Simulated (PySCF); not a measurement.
**Single-point calculation, with input and output: AlH₃**

- system: AlH₃, SMILES [AlH3]
- method: CCSD(T)/def2-TZVPP, RHF (PySCF 2.14.0)

The geometry was optimised with PBE0-D4/def2-TZVP.

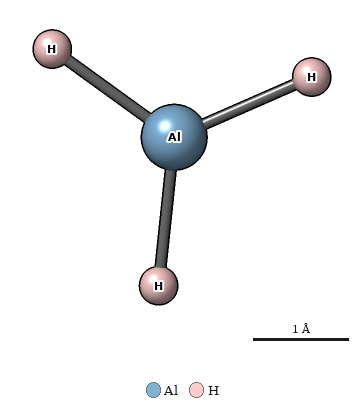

Figure 1. The structure (ball-and-stick view, seen on its broad side). Sticks mark near contacts.

### Input file (input.py)
```python
from pyscf import gto, cc

mol = gto.M(
    atom='mol.xyz',
    verbose=3,
    max_memory=1860,
    charge=0,
    basis='def2-tzvpp',
)

hf = mol.RHF()
hf.conv_tol = 1e-10
hf.kernel()
if not hf.converged:
    hf = hf.newton().run(hf.mo_coeff, hf.mo_occ)

mycc = cc.CCSD(hf, frozen=5)
mycc.kernel()
e_t = mycc.ccsd_t()
e_tot = mycc.e_tot + e_t
print('E(%s) = %.9f' % ('CCSD(T)', e_tot))
```

### File mol.xyz
```
4
AlH3
Al     0.002985     0.006453    -0.000915
H      0.601567     0.717236     1.284212
H     -1.348259    -0.816906     0.105312
H      0.755697     0.118949    -1.392234
```

Hardware: 1 thread of Intel Xeon (Granite Rapids), 32 GiB of memory available, shared host.

Command:
```bash
OMP_NUM_THREADS=1 python input.py
```

### What the program printed
```
converged SCF energy = -243.641716284848
E(CCSD) = -243.7591760770604  E_corr = -0.1174597922126021
CCSD(T) correction = -0.00156459901207583
E(CCSD(T)) = -243.760740676
```

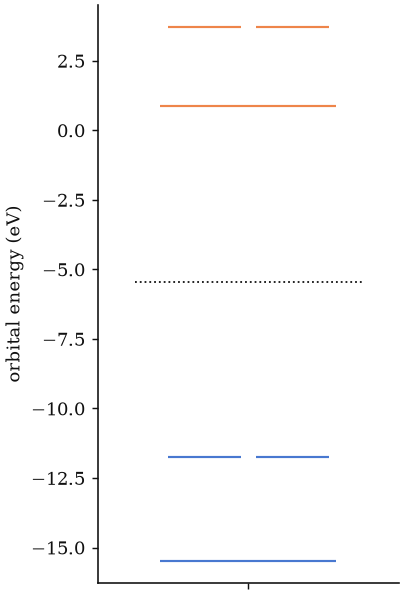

Figure 2. Orbital energies near the frontier (SCF reference); the dotted line parts filled from empty levels, and levels within 0.02 eV of each other stand side by side. Highest filled −11.75 eV, lowest empty 0.88 eV, 12.63 eV apart.

### Summary

```csv
quantity,value
outcome,converged
total energy,−243.760741 hartree
SCF energy,−243.641716 hartree
correlation energy,−0.119024 hartree
(T) correction,−0.001565 hartree
basis functions,84
T1 diagnostic,0.008
HOMO of the SCF reference,−11.75 eV
LUMO of the SCF reference,0.88 eV
wall time,2.8 s
peak memory,0.33 GiB
```
